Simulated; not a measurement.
Geometry relaxation, with input and output: AlH₄ClO₃

The run: geometry relaxation of AlH₄ClO₃. Method and program: RKS PBE/def2-SVP.

The input holds or restrains some coordinates. It belongs to a series of runs on one base structure; here: pulled along the bonds that form and break, towards end B. Figures and captions count atoms from 1; the log counts them from 0 in places.

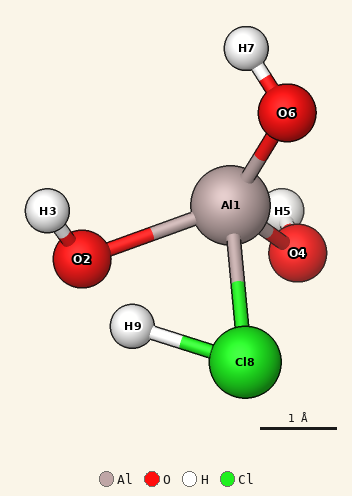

The structure as given in the input (ball-and-stick view, seen at a tilt; atoms are numbered from 1 in the order of the input). Sticks mark near contacts.

## Input
```yaml
crystal:
  periodic: [false, false, false]
  atoms:
    - { symbol: Al, position_ang: [0.0, 0.0, 0.0] }
    - { symbol: O, position_ang: [0.0, 0.0, 2.13] }
    - { symbol: H, position_ang: [-0.9095, -0.2814, 2.4671] }
    - { symbol: O, position_ang: [1.5415, 0.0, -0.89] }
    - { symbol: H, position_ang: [1.8414, -0.9519, -1.0449] }
    - { symbol: O, position_ang: [-1.5415, 0.0, -0.89] }
    - { symbol: H, position_ang: [-2.0512, -0.8467, -0.6815] }
    - { symbol: Cl, position_ang: [0.1134, 2.3983, 0.7978] }
    - { symbol: H, position_ang: [0.0597, 1.263, 1.9417] }
basis:
  gaussian: { orbitals: def2-SVP }
hamiltonian:
  xc: pbe
relax:
  f_tol: 0.15
  max_steps: 25
  restrain:
    - { distance: [0, 7], at: 2.23, k: 30.0 }
    - { distance: [8, 1], at: 1.01, k: 30.0 }
    - { distance: [0, 1], at: 2.98, k: 30.0 }
    - { distance: [8, 7], at: 2.57, k: 30.0 }
```

Run on 2 threads of Arm Neoverse V2, 24 GiB of memory available, shared host.

Run as:
```bash
dft run input.yaml --threads 2 --pin off --max-ram 3072MiB --backend cpu --events-out ev --progress --plain --runs-dir out
```

## Log
```
The last accepted step is kept in [file] (removed where the run ends without a failure and the disk answers)
Engine: dft, aarch64-unknown-linux-gnu
Functional definition: PBE
  parameter kappa = 0.804
  parameter beta = 0.06672455060314922
  exchange = pbe_x(kappa = kappa, mu = beta*pi^2/3)
  correlation = pbe_c(beta = beta)
1049 factors; their error is unknown
mean field evaluation 1: about -25287.6416 eV, gradient 9.4e1 eV
mean field evaluation 2: about -25197.4361 eV, gradient 2.2e2 eV
mean field evaluation 4: about -25302.2946 eV, gradient 2.7e1 eV
mean field evaluation 8: about -25303.6344 eV, gradient 7.6e-2 eV
mean field evaluation 16: about -25303.5912 eV, gradient 2.9e-5 eV
mean field -25303.59120878 eV, -929.8898255324 hartree, gradient 2.9e-5 eV, S^2 0.000000; 0 other end points of the search recorded, 0 dependent functions left out
the calculation of the forces begins
reference -25303.59124847 eV, -929.8898269911 hartree; 29, 29 occupied and 69, 69 virtual orbitals, 1049 factors
relax step   1: F+E_penalty+E_count = -25303.59120878 eV  Δ(F+E_penalty+E_count) = +0.000e0 eV  max|allowed force component| = 2.669e0 eV/Å  E_restraint = 27.01906255 eV  max|allowed force component, restraints' pulls added| = 2.934e1 eV/Å  Δτ_max = 0.0000 Å  (27 SCF iters, accepted)
  distance Al 0 - Cl 7 = 2.5301 Å
  distance H 8 - O 1 = 1.2784 Å
  distance Al 0 - O 1 = 2.1300 Å
  distance H 8 - Cl 7 = 1.6125 Å
these checks for a lower state are left out or cut short: starts, cluster_reference, orbital_swaps, neighbouring_geometries, increment
1049 factors; their error is unknown
mean field -25303.79723995 eV, -929.8973970385 hartree, gradient 1.1e-5 eV, S^2 0.000000; 0 other end points of the search recorded, 0 dependent functions left out
the calculation of the forces begins
reference -25303.79727908 eV, -929.8973984765 hartree; 29, 29 occupied and 69, 69 virtual orbitals, 1049 factors
relax step   2: F+E_penalty+E_count = -25303.79723995 eV  Δ(F+E_penalty+E_count) = -2.060e-1 eV  max|allowed force component| = 3.063e0 eV/Å  E_restraint = 11.57920235 eV  max|allowed force component, restraints' pulls added| = 1.819e1 eV/Å  Δτ_max = 0.1969 Å  (33 SCF iters, accepted)
  distance Al 0 - Cl 7 = 2.4525 Å
  distance H 8 - O 1 = 1.1296 Å
  distance Al 0 - O 1 = 2.4077 Å
  distance H 8 - Cl 7 = 1.9531 Å
these checks for a lower state are left out or cut short: starts, cluster_reference, orbital_swaps, neighbouring_geometries, increment
1049 factors; their error is unknown
mean field evaluation 32: about -25304.1358 eV, gradient 2.2e-5 eV
mean field -25304.13578703 eV, -929.9098384140 hartree, gradient 2.2e-5 eV, S^2 0.000000; 0 other end points of the search recorded, 0 dependent functions left out
the calculation of the forces begins
reference -25304.13582610 eV, -929.9098398497 hartree; 29, 29 occupied and 69, 69 virtual orbitals, 1049 factors
relax step   3: F+E_penalty+E_count = -25304.13578703 eV  Δ(F+E_penalty+E_count) = -3.385e-1 eV  max|allowed force component| = 2.957e0 eV/Å  E_restraint = 2.99483781 eV  max|allowed force component, restraints' pulls added| = 8.243e0 eV/Å  Δτ_max = 0.1948 Å  (33 SCF iters, accepted)
  distance Al 0 - Cl 7 = 2.3446 Å
  distance H 8 - O 1 = 0.9943 Å
  distance Al 0 - O 1 = 2.6680 Å
  distance H 8 - Cl 7 = 2.2718 Å
these checks for a lower state are left out or cut short: starts, cluster_reference, orbital_swaps, neighbouring_geometries, increment
1049 factors; their error is unknown
mean field -25304.34034334 eV, -929.9173557199 hartree, gradient 2.0e-5 eV, S^2 0.000000; 0 other end points of the search recorded, 0 dependent functions left out
the calculation of the forces begins
reference -25304.34038244 eV, -929.9173571567 hartree; 29, 29 occupied and 69, 69 virtual orbitals, 1049 factors
relax step   4: F+E_penalty+E_count = -25304.34034334 eV  Δ(F+E_penalty+E_count) = -2.046e-1 eV  max|allowed force component| = 1.575e0 eV/Å  E_restraint = 0.14123060 eV  max|allowed force component, restraints' pulls added| = 2.438e0 eV/Å  Δτ_max = 0.1945 Å  (33 SCF iters, accepted)
  distance Al 0 - Cl 7 = 2.2163 Å
  distance H 8 - O 1 = 0.9684 Å
  distance Al 0 - O 1 = 2.9091 Å
  distance H 8 - Cl 7 = 2.5203 Å
these checks for a lower state are left out or cut short: starts, cluster_reference, orbital_swaps, neighbouring_geometries, increment
1049 factors; their error is unknown
mean field -25304.37891302 eV, -929.9187731296 hartree, gradient 2.6e-5 eV, S^2 0.000000; 0 other end points of the search recorded, 0 dependent functions left out
the calculation of the forces begins
reference -25304.37895272 eV, -929.9187745885 hartree; 29, 29 occupied and 69, 69 virtual orbitals, 1049 factors
relax step   5: F+E_penalty+E_count = -25304.37891302 eV  Δ(F+E_penalty+E_count) = -3.857e-2 eV  max|allowed force component| = 1.652e0 eV/Å  E_restraint = 0.01155789 eV  max|allowed force component, restraints' pulls added| = 1.654e0 eV/Å  Δτ_max = 0.1945 Å  (32 SCF iters, accepted)
  distance Al 0 - Cl 7 = 2.2064 Å
  distance H 8 - O 1 = 1.0095 Å
  distance Al 0 - O 1 = 2.9690 Å
  distance H 8 - Cl 7 = 2.5796 Å
these checks for a lower state are left out or cut short: starts, cluster_reference, orbital_swaps, neighbouring_geometries, increment
1049 factors; their error is unknown
mean field -25304.49445183 eV, -929.9230191023 hartree, gradient 7.4e-6 eV, S^2 0.000000; 0 other end points of the search recorded, 0 dependent functions left out
the calculation of the forces begins
reference -25304.49449116 eV, -929.9230205477 hartree; 29, 29 occupied and 69, 69 virtual orbitals, 1049 factors
relax step   6: F+E_penalty+E_count = -25304.49445183 eV  Δ(F+E_penalty+E_count) = -1.155e-1 eV  max|allowed force component| = 9.955e-1 eV/Å  E_restraint = 0.02153877 eV  max|allowed force component, restraints' pulls added| = 2.043e-1 eV/Å  Δτ_max = 0.2000 Å  (33 SCF iters, accepted)
  distance Al 0 - Cl 7 = 2.2008 Å
  distance H 8 - O 1 = 0.9955 Å
  distance Al 0 - O 1 = 2.9606 Å
  distance H 8 - Cl 7 = 2.5698 Å
these checks for a lower state are left out or cut short: starts, cluster_reference, orbital_swaps, neighbouring_geometries, increment
1049 factors; their error is unknown
mean field evaluation 64: about -25304.5262 eV, gradient 6.9e-6 eV
mean field -25304.52615396 eV, -929.9241841341 hartree, gradient 6.9e-6 eV, S^2 0.000000; 0 other end points of the search recorded, 0 dependent functions left out
the calculation of the forces begins
reference -25304.52619318 eV, -929.9241855755 hartree; 29, 29 occupied and 69, 69 virtual orbitals, 1049 factors
relax step   7: F+E_penalty+E_count = -25304.52615396 eV  Δ(F+E_penalty+E_count) = -3.170e-2 eV  max|allowed force component| = 9.298e-1 eV/Å  E_restraint = 0.03076321 eV  max|allowed force component, restraints' pulls added| = 4.621e-1 eV/Å  Δτ_max = 0.1999 Å  (34 SCF iters, accepted)
  distance Al 0 - Cl 7 = 2.1937 Å
  distance H 8 - O 1 = 0.9907 Å
  distance Al 0 - O 1 = 2.9609 Å
  distance H 8 - Cl 7 = 2.5702 Å
these checks for a lower state are left out or cut short: starts, cluster_reference, orbital_swaps, neighbouring_geometries, increment
1049 factors; their error is unknown
mean field -25304.53301547 eV, -929.9244362899 hartree, gradient 2.1e-5 eV, S^2 0.000000; 0 other end points of the search recorded, 0 dependent functions left out
the calculation of the forces begins
reference -25304.53305468 eV, -929.9244377308 hartree; 29, 29 occupied and 69, 69 virtual orbitals, 1049 factors
relax step   8: F+E_penalty+E_count = -25304.53301547 eV  Δ(F+E_penalty+E_count) = -6.862e-3 eV  max|allowed force component| = 9.993e-1 eV/Å  E_restraint = 0.02656960 eV  max|allowed force component, restraints' pulls added| = 6.907e-2 eV/Å  Δτ_max = 0.0896 Å  (28 SCF iters, accepted)
```

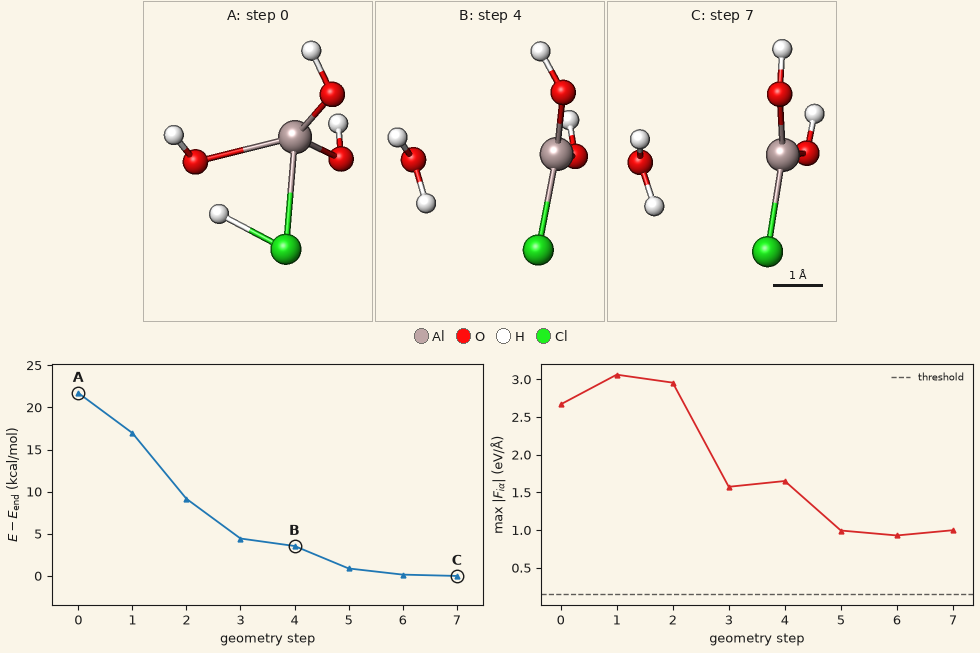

Frames of the restrained relaxation (ball-and-stick view, seen at a tilt) above the curves, on which the letters mark them (the first geometry is step 0 here and step 1 in the log).

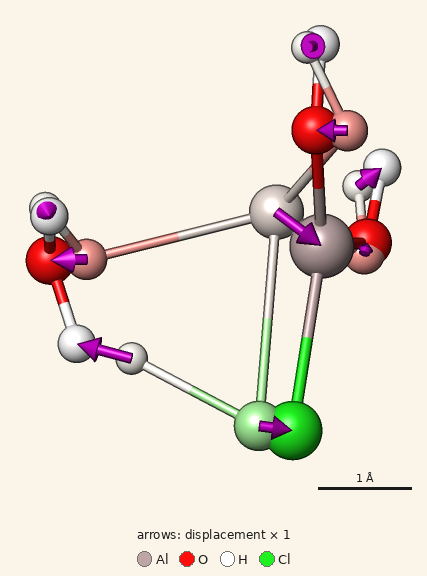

Start (faint) and end (solid) with the displacements as pink arrows, at true length (ball-and-stick view, seen at a tilt). The two geometries are laid on each other by the best rigid fit. The energy falls by 21.7 kcal/mol in 7 geometry steps. The largest force component goes from 2.7 to 1 eV/Å. Al1 moves most after the best rigid fit: 0.63 Å. Largest moves by element: Al 0.63 Å, H 0.62 Å, O 0.41 Å, Cl 0.37 Å. Among the contacts that change: Cl8–H9 1.613 → 2.571 Å, Al1–O2 2.130 → 2.960 Å, Al1–Cl8 2.530 → 2.197 Å, O2–H9 1.278 → 0.994 Å. New bonds form: O2–H9 (1.28 → 0.99 Å). Bonds break: Al1–O2 (2.13 → 2.96 Å). Among the angles that change: O4–Al1–Cl8 96.8° → 115.3°, Al1–O4–H5 109.5° → 123.9°, Al1–O6–H7 109.5° → 122.1°. (Atoms are counted from 1 in the order of the input.)

```
  distance Al 0 - Cl 7 = 2.1971 Å
  distance H 8 - O 1 = 0.9936 Å
  distance Al 0 - O 1 = 2.9595 Å
  distance H 8 - Cl 7 = 2.5712 Å
1049 factors; their error is unknown
mean field -25304.53301547 eV, -929.9244362899 hartree, gradient 2.1e-5 eV, S^2 0.000000; 1 other end points of the search recorded, 0 dependent functions left out
the calculation of the forces begins
reference -25304.53305468 eV, -929.9244377308 hartree; 29, 29 occupied and 69, 69 virtual orbitals, 1049 factors
Total energy: -25304.53305468 eV, -929.9244377308 hartree
Atom 0 at     0.069070     0.496081    -0.382313 Å, force     0.023501     0.824215     0.999346 eV/Å
Atom 1 at    -0.112282    -0.036549     2.523211 Å, force     0.094785     0.611303    -0.614369 eV/Å
Atom 2 at    -1.087348    -0.087860     2.463640 Å, force     0.004414    -0.013526     0.000741 eV/Å
Atom 3 at     1.551924    -0.120079    -0.962817 Å, force    -0.030089     0.006870    -0.010387 eV/Å
Atom 4 at     1.657871    -1.006210    -1.339504 Å, force     0.022866    -0.019111    -0.004857 eV/Å
Atom 5 at    -1.523682    -0.113822    -0.555276 Å, force     0.032512     0.049416     0.033216 eV/Å
Atom 6 at    -1.698785    -1.021230    -0.844364 Å, force    -0.042977    -0.069070    -0.047704 eV/Å
Atom 7 at     0.158769     2.526563     0.452235 Å, force    -0.041911    -0.893817    -0.393034 eV/Å
Atom 8 at     0.038263     0.944406     2.475388 Å, force    -0.063101    -0.496281     0.037048 eV/Å
Dipole moment:    -0.282922    -0.612682    -0.182628 e Å
```

## Trajectory as extended XYZ (Å, eV, eV/Å), 8 frames, from step=1 to step=8
```
9
Properties=species:S:1:pos:R:3:forces:R:3 step=1 energy=-25303.59121
Al    0.0000    0.0000    0.0000    0.3259   2.6685   0.4700
O     0.0000    0.0000    2.1300   -1.0084   0.0580  -1.5060
H    -0.9095   -0.2814    2.4671    1.1628   0.5893  -0.3266
O     1.5415    0.0000   -0.8900   -0.5825  -2.1609   0.7299
H     1.8414   -0.9519   -1.0449   -0.2120   1.4333   0.0464
O    -1.5415    0.0000   -0.8900    0.1319  -2.0137   1.3257
H    -2.0512   -0.8467   -0.6815    0.4676   1.2814  -0.5083
Cl    0.1134    2.3983    0.7978   -0.0161  -0.6942  -0.0653
H     0.0597    1.2630    1.9417   -0.2692  -1.1617  -0.1656
9
Properties=species:S:1:pos:R:3:forces:R:3 step=2 energy=-25303.79724
Al    0.0049    0.1097   -0.1192    0.2982   3.0629   0.7738
O     0.0083    0.0080    2.2863    0.0666   1.4079  -1.9725
H    -0.9171   -0.2806    2.4743    0.2659   0.6464   0.1176
O     1.5559   -0.0103   -0.8992   -0.2758  -1.5234   0.4164
H     1.8397   -0.9485   -1.0443    0.0180   0.7489  -0.0788
O    -1.5554   -0.0099   -0.8970    0.0680  -1.4279   0.9205
H    -2.0480   -0.8433   -0.6816    0.1726   0.7041  -0.3844
Cl    0.1156    2.4398    0.6380   -0.1297  -1.4931  -0.1289
H     0.0499    1.1164    2.0729   -0.4837  -2.1258   0.3363
9
Properties=species:S:1:pos:R:3:forces:R:3 step=3 energy=-25304.13579
Al    0.0098    0.2327   -0.2441    0.1080   2.9571   0.8941
O     0.0177    0.0113    2.4147    0.0154  -0.5529  -1.1785
H    -0.9214   -0.2705    2.4796    0.1670   0.5315   0.1778
O     1.5634   -0.0240   -0.9016    0.1164  -0.9044   0.1319
H     1.8403   -0.9471   -1.0452    0.1618   0.1188  -0.1465
O    -1.5619   -0.0222   -0.8946   -0.0140  -0.8000   0.5054
H    -2.0464   -0.8417   -0.6832   -0.0522   0.1439  -0.2174
Cl    0.1152    2.4575    0.4880   -0.1767  -1.5447  -0.2455
H     0.0372    0.9854    2.2165   -0.3256   0.0508   0.0787
9
Properties=species:S:1:pos:R:3:forces:R:3 step=4 energy=-25304.34034
Al    0.0141    0.3823   -0.3683    0.0658   1.5755   0.4833
O     0.0168   -0.0312    2.5113   -0.0140  -0.9042  -0.7576
H    -0.9322   -0.2660    2.4969    0.0010   0.2276   0.1686
O     1.5821   -0.0441   -0.9076   -0.2246  -0.2203   0.1789
H     1.8410   -0.9640   -1.0480    0.1204  -0.2209  -0.1323
O    -1.5718   -0.0371   -0.8934    0.3601  -0.1458   0.3583
H    -2.0413   -0.8541   -0.6790   -0.0681  -0.1593  -0.0832
Cl    0.1091    2.4715    0.3652   -0.1436  -0.9469  -0.1491
H     0.0361    0.9240    2.3530   -0.0971   0.7943  -0.0668
9
Properties=species:S:1:pos:R:3:forces:R:3 step=5 energy=-25304.37891
Al    0.0414    0.5216   -0.5013   -0.1486   0.4724   0.9447
O    -0.0225   -0.1081    2.3995   -1.6458   1.0329  -0.0850
H    -1.0029   -0.2247    2.6526    1.6521   0.1789  -0.4660
O     1.5928   -0.0726   -0.9489   -0.2717  -0.0707   0.0866
H     1.8008   -1.0190   -1.0407   -0.0958   0.1938  -0.0541
O    -1.5435   -0.0525   -0.8767    0.3139  -0.0104   0.1754
H    -1.9459   -0.9016   -0.6256    0.2034   0.1683  -0.1228
Cl    0.0895    2.5392    0.3903   -0.0155  -0.8955  -0.4496
H     0.0441    0.8990    2.3809    0.0081  -1.0697  -0.0294
9
Properties=species:S:1:pos:R:3:forces:R:3 step=6 energy=-25304.49445
Al    0.0582    0.5102   -0.4386   -0.1116   0.8641   0.9955
O    -0.0949   -0.0851    2.4575    0.1506   0.6915  -0.5813
H    -1.0567   -0.1282    2.6205   -0.0384   0.0025  -0.0370
O     1.5770   -0.0815   -0.9413    0.0544  -0.1953  -0.0159
H     1.7010   -1.0060   -1.2135    0.0225   0.1001  -0.0230
O    -1.5194   -0.0649   -0.7667   -0.0759  -0.2043   0.0934
H    -1.7991   -0.9948   -0.7091    0.0951   0.1823  -0.0905
Cl    0.1289    2.5348    0.4213   -0.0320  -0.8980  -0.3841
H     0.0588    0.8968    2.4001   -0.0647  -0.5429   0.0428
9
Properties=species:S:1:pos:R:3:forces:R:3 step=7 energy=-25304.52615
Al    0.0710    0.5042   -0.3883   -0.0610   0.7552   0.9298
O    -0.1356   -0.0659    2.5098   -0.1521   0.4780  -0.6548
H    -1.1179   -0.0495    2.4472    0.2997  -0.0020   0.0216
O     1.5646   -0.0967   -0.9595   -0.0246  -0.1201  -0.0300
H     1.6684   -0.9912   -1.3232    0.0185   0.0819   0.0212
O    -1.5228   -0.0995   -0.5922   -0.0379  -0.4475  -0.0266
H    -1.7132   -1.0456   -0.7594    0.0974   0.4621   0.0324
Cl    0.1557    2.5277    0.4549   -0.0360  -0.8665  -0.3697
H     0.0836    0.8978    2.4409   -0.1039  -0.3412   0.0761
9
Properties=species:S:1:pos:R:3:forces:R:3 step=8 energy=-25304.53302
Al    0.0691    0.4961   -0.3823    0.0235   0.8242   0.9993
O    -0.1123   -0.0365    2.5232    0.0948   0.6113  -0.6144
H    -1.0873   -0.0879    2.4636    0.0044  -0.0135   0.0007
O     1.5519   -0.1201   -0.9628   -0.0301   0.0069  -0.0104
H     1.6579   -1.0062   -1.3395    0.0229  -0.0191  -0.0049
O    -1.5237   -0.1138   -0.5553    0.0325   0.0494   0.0332
H    -1.6988   -1.0212   -0.8444   -0.0430  -0.0691  -0.0477
Cl    0.1588    2.5266    0.4522   -0.0419  -0.8938  -0.3930
H     0.0383    0.9444    2.4754   -0.0631  -0.4963   0.0370
```

## Key numbers

```json
{"quantity": "outcome", "value": "converged under the restraints of the input"}
{"quantity": "total energy", "value": "−25304.5331 eV"}
{"quantity": "mean-field energy", "value": "−25304.5331 eV"}
{"quantity": "largest force (length of the vector) at the end, held atoms and coordinates included", "value": "1.296 eV/Å"}
{"quantity": "wall time", "value": "13 s (CPU time 25 s)"}
{"quantity": "peak memory", "value": "0.13 GiB"}
```
